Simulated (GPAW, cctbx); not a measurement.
# How the cutoff changes the density of SiO₂

SiO₂, tetragonal, space group P4₁2₁2 (No. 92); a = 5.056 Å and c = 7.058 Å. Three structure factors of the conventional cell, by PBE in GPAW, with cutoffs from 300 eV to 750 eV on a 4 × 4 × 3 mesh. The geometry is the one relaxed with PBE.

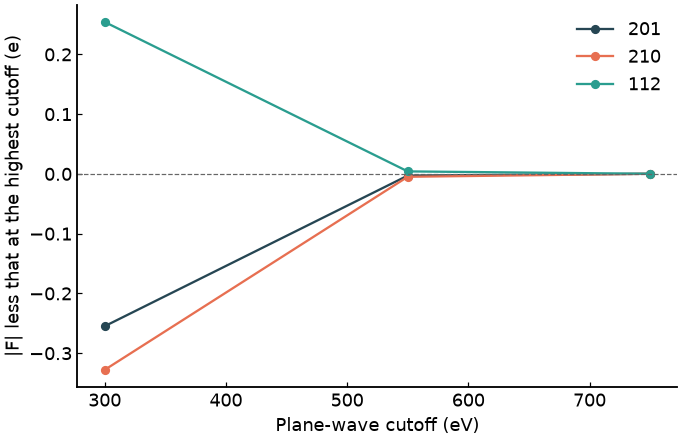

At 300 eV the worst of the three is off by 0.328 e from the last run. From 550 eV on, all three stay within 0.005 e of it. Bonding changes these structure factors by 1.41, 1.38 and 1.22 e.

Unless a measurement is named, the values are calculated.

Wall times of the underlying runs (SiO2), on shared hosts:

| program | run | level | atoms | k-mesh | cutoff | hardware | runs | wall time |
| --- | --- | --- | --- | --- | --- | --- | --- | --- |
| GPAW | SCF and density | PBE | 12 | 4×4×3 | 550 eV | 8 MPI ranks of Arm Neoverse N1 | 1 | 27 s |
| cctbx | structure factors | – | – | – | – | 1 thread of Arm Neoverse N1 | 3 | 0.42 to 0.47 s each |
| GPAW | SCF and density | PBE | 12 | 4×4×3 | 300 eV | 8 MPI ranks of Arm Neoverse N1 | 1 | 16 s |
| GPAW | SCF and density | PBE | 12 | 4×4×3 | 750 eV | 8 MPI ranks of Arm Neoverse N1 | 1 | 36 s |

Each time is that of one step. Some steps read the files of earlier runs, which need not all be listed here.
